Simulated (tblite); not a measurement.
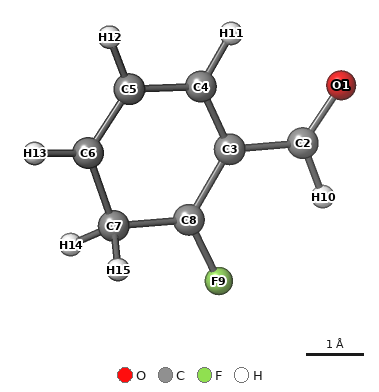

This is the input geometry for a relaxation of C₇H₆FO (multiplicity 2). A ball-and-stick model, seen at a tilt.

All numbers below come from GFN2-xTB geometry optimisation, gas phase in tblite 0.8.0.

```xyz
15

O     3.0951    1.2484   -0.2381
C     2.4522    0.2095   -0.1329
C     0.9833    0.1350   -0.0514
C     0.2653    1.2876   -0.1284
C    -1.1808    1.2775   -0.0510
C    -1.8677    0.1299    0.0637
C    -1.1854   -1.2106    0.1461
C     0.3156   -1.1306    0.0841
F     1.0610   -2.2607    0.1429
H     2.9696   -0.7688   -0.0596
H     0.7551    2.2434   -0.2230
H    -1.6962    2.2322   -0.1148
H    -2.9531    0.1502    0.1210
H    -1.5427   -1.8457   -0.6724
H    -1.4755   -1.6894    1.0919
```

> Where does the relaxation end?

The largest move after the best rigid fit is that of F9, 0.078 Å. Largest moves by element: F 0.078 Å, C 0.076 Å, H 0.053 Å, O 0.050 Å. Among the contacts that change: C3–C8 1.437 → 1.366 Å, C3–C4 1.360 → 1.414 Å, C4–C5 1.448 → 1.400 Å, O1–C2 1.226 → 1.203 Å. Among the angles between lasting bonds that change: C7–C8–F9 120.2° → 114.6°, C5–C4–H11 117.7° → 121.8°, C3–C8–C7 120.9° → 124.6°. The energy falls by 0.240 eV in 23 geometry steps.

Final geometry:

```xyz
15

O     3.0877    1.1989   -0.2366
C     2.4474    0.1870   -0.1223
C     0.9760    0.1330   -0.0549
C     0.2290    1.3315   -0.1238
C    -1.1688    1.2937   -0.0593
C    -1.8478    0.1251    0.0689
C    -1.1609   -1.1971    0.1488
C     0.3158   -1.0558    0.0738
F     0.9949   -2.2187    0.1435
H     2.9391   -0.8010   -0.0587
H     0.7670    2.2585   -0.2260
H    -1.7149    2.2238   -0.1138
H    -2.9255    0.1108    0.1167
H    -1.5094   -1.8620   -0.6584
H    -1.4339   -1.7198    1.0801
```

After the run, drawn alike:

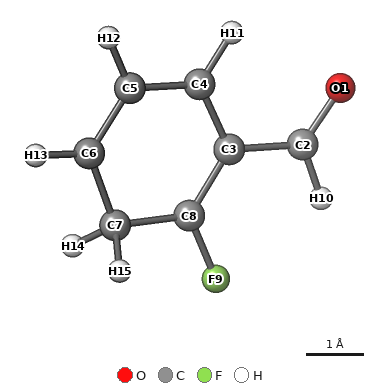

Run time: the GFN2-xTB geometry optimisation behind this (15 atoms in its input) took 0.16 s of wall time on one thread of Arm Neoverse V1, with a peak memory of 0.18 GiB. The host was shared with other jobs.
